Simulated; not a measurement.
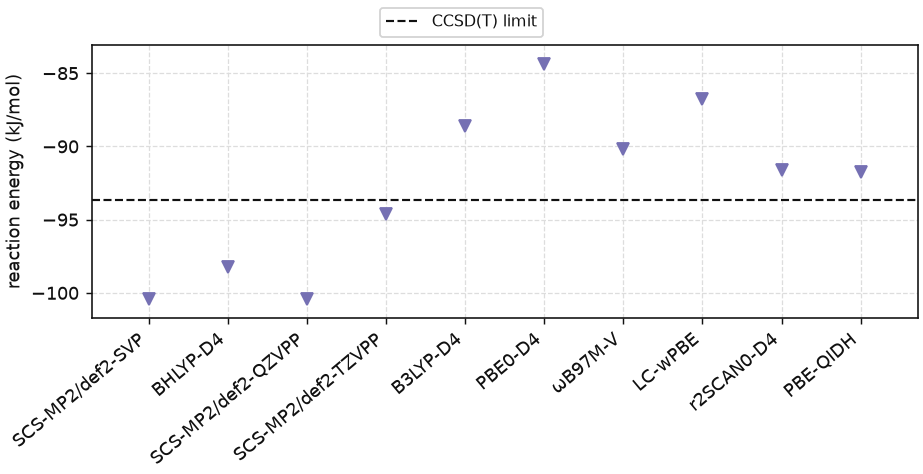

Electronic reaction energy of SnSiNH₇ (N[SiH2][SnH3]) + HI (I) → SnH₃I ([SnH3][I]) + SiNH₅ (N[SiH3]) (SMILES in brackets) at several levels (functionals in def2-TZVPP unless a basis is named), isolated molecules at PBE0-D4 triple-zeta geometries, minima by their frequencies, no zero-point or thermal terms. The line is frozen-core CCSD(T) at the basis limit (MP2 extrapolated from triple and quadruple zeta, plus CCSD(T) less MP2 in a smaller set). PBE-QIDH holds a correlation term that converges slowly with the basis, so part of the distance to the limit is basis error. No dispersion term is added to LC-wPBE and PBE-QIDH. The distance of SCS-MP2/def2-SVP, SCS-MP2/def2-QZVPP and SCS-MP2/def2-TZVPP to the limit includes basis error. Core potentials past Kr. The limit lies 9.7 kJ/mol from CCSD(T)/def2-TZVPP, so the line itself is uncertain by a part of that.

**What range do the values span, the line included?**

From −100.4 kJ/mol (SCS-MP2/def2-SVP) to −84.4 kJ/mol (PBE0-D4).

**What do zero-point energy and temperature add?**

Zero-point change 6.9 kJ/mol; at 298.15 K and 1 bar the CCSD(T) limit plus thermal terms gives an enthalpy of reaction of −89.7 and a free energy of −89.6 kJ/mol (harmonic PBE0-D4 modes, ideal gas).

Caveats: outer-core shells are correlated without core-valence functions, which makes the correlated values less sure; spin-orbit coupling is left out, and with Sn and I it can shift these values.
